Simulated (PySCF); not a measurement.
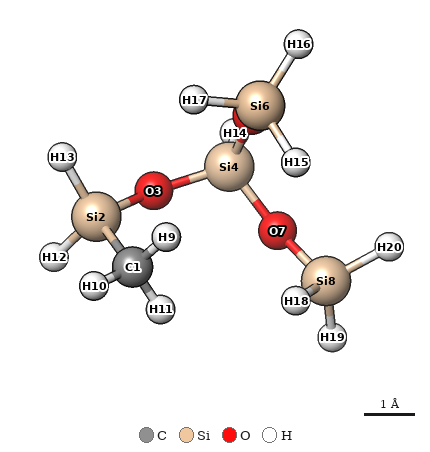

This is the input geometry for a relaxation of CH12O3Si4. Style: ball-and-stick. Shown at a tilt.

The start comes from GFN2-xTB.

All numbers below come from PBE0-D3(BJ)/def2-SVP geometry optimisation, gas phase (PySCF 2.14.0, density-fitted response routines).

```xyz
20

C     2.1048    0.5376    0.8546
Si    2.2307   -0.1174   -0.9215
O     0.7841   -0.1237   -1.6682
Si   -0.8143   -0.2678   -1.5660
O    -1.2155   -1.5003   -0.6028
Si   -1.0559   -2.1253    0.8812
O    -1.4300    1.1029   -0.9818
Si   -1.9307    1.9790    0.2836
H     1.4613   -0.0943    1.4636
H     3.0776    0.5787    1.3362
H     1.6873    1.5419    0.8703
H     3.0270    0.7637   -1.7784
H     2.7110   -1.5037   -0.9386
H    -1.3603   -0.5206   -2.8750
H    -1.3340   -1.1025    1.8942
H    -2.0544   -3.1906    0.8855
H     0.3114   -2.6300    1.0330
H    -0.9740    1.8812    1.3899
H    -1.9928    3.3342   -0.2596
H    -3.2383    1.4679    0.6969
```

### Where does the relaxation end?

The atom that moves furthest after the best rigid fit is O7 (0.37 Å). Largest moves by element: O 0.37 Å, H 0.36 Å, C 0.18 Å, Si 0.15 Å. Some distances before and after: O5–Si6 1.618 → 1.661 Å, Si2–O3 1.628 → 1.668 Å, Si4–O5 1.615 → 1.650 Å, Si4–H14 1.441 → 1.472 Å. Bond angles that change, for instance: O5–Si6–H16 102.5° → 108.7°, Si4–O7–Si8 149.5° → 143.5°, O3–Si2–H12 102.5° → 107.9°. Among other motions, groups turn about O7–Si8 by about 45°, Si4–O7 by about 35°, O3–Si4 by about 25°. The energy falls by 8.55 kcal/mol in 40 geometry steps. The run took roughly 30 core-minutes on a shared host.

Step by step:

| step | E − E(0), kcal/mol |
| --- | --- |
| 0 | 0.00 |
| 1 | -7.99 |
| 2 | -8.10 |
| 3 | -8.14 |
| 4 | -8.17 |
| 5 | -8.19 |
| 6 | -8.20 |
| 7 | -8.21 |
| 8 | -8.22 |
| 9 | -8.24 |
| 10 | -8.26 |
| 12 | -8.26 |
| 13 | -8.28 |
| 15 | -8.30 |
| 16 | -8.32 |
| 18 | -8.35 |
| 19 | -8.37 |
| 21 | -8.35 |
| 23 | -8.37 |
| 24 | -8.39 |
| 26 | -8.41 |
| 27 | -8.41 |
| 29 | -8.42 |
| 31 | -8.44 |
| 32 | -8.45 |
| 34 | -8.48 |
| 35 | -8.51 |
| 37 | -8.53 |
| 38 | -8.52 |
| 40 | -8.55 |

The structure at the end:

```xyz
20

C     2.0762    0.6507    0.7188
Si    2.3081   -0.2449   -0.9051
O     0.8552   -0.3715   -1.7142
Si   -0.7676   -0.2064   -1.5827
O    -1.3887   -1.3997   -0.6275
Si   -1.1465   -2.1649    0.8261
O    -1.1070    1.2506   -0.8907
Si   -1.9236    1.9759    0.3601
H     1.3954    0.1014    1.3880
H     3.0407    0.7633    1.2390
H     1.6560    1.6541    0.5516
H     3.2596    0.4966   -1.7831
H     2.8356   -1.6227   -0.6731
H    -1.3795   -0.2970   -2.9186
H    -1.3946   -1.2082    1.9485
H    -2.0917   -3.3099    0.9264
H     0.2611   -2.6573    0.9239
H    -1.0487    2.0256    1.5695
H    -2.2808    3.3629   -0.0490
H    -3.1643    1.2121    0.6890
```

The end point in the same view:

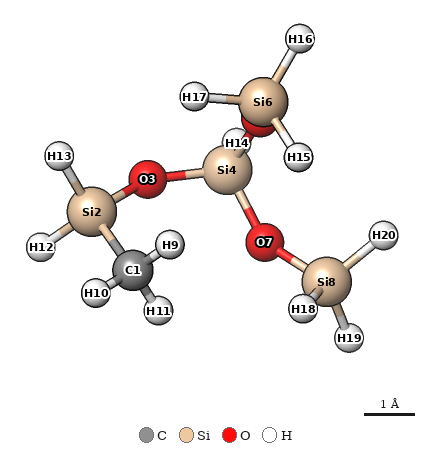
